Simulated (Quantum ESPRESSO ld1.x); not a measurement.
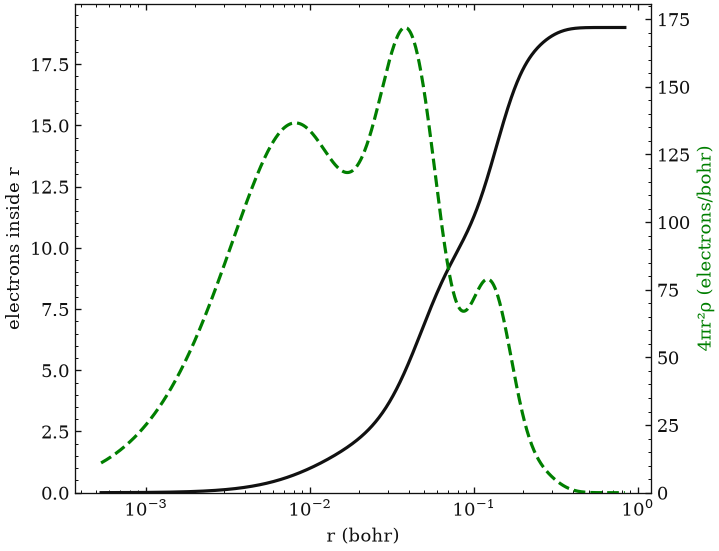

System: the Pu⁷⁵⁺ ion, configuration [Ar] 4s1 (high spin). All numbers are computed, not measured: scalar-relativistic Kohn-Sham, LDA (Slater exchange, Perdew-Zunger correlation), spin-polarised, spherical densities, point nucleus (Quantum ESPRESSO ld1.x 7.5).

The plot shows the number of electrons inside radius r (solid) and the radial density 4πr²ρ (dashed).

Question: What does the plot show?

Answer: The count levels off at 19 electrons. Half of them lie within 0.0743 bohr, 90 % within 0.193 bohr and 99 % within 0.332 bohr. The radial density has minima at 0.0169 and 0.0865 bohr, where the count stands at 1.9 and 10.4; these part the shells that the density resolves.

Time and hardware: the run behind this took 0.76 s on one thread (processor not recorded).
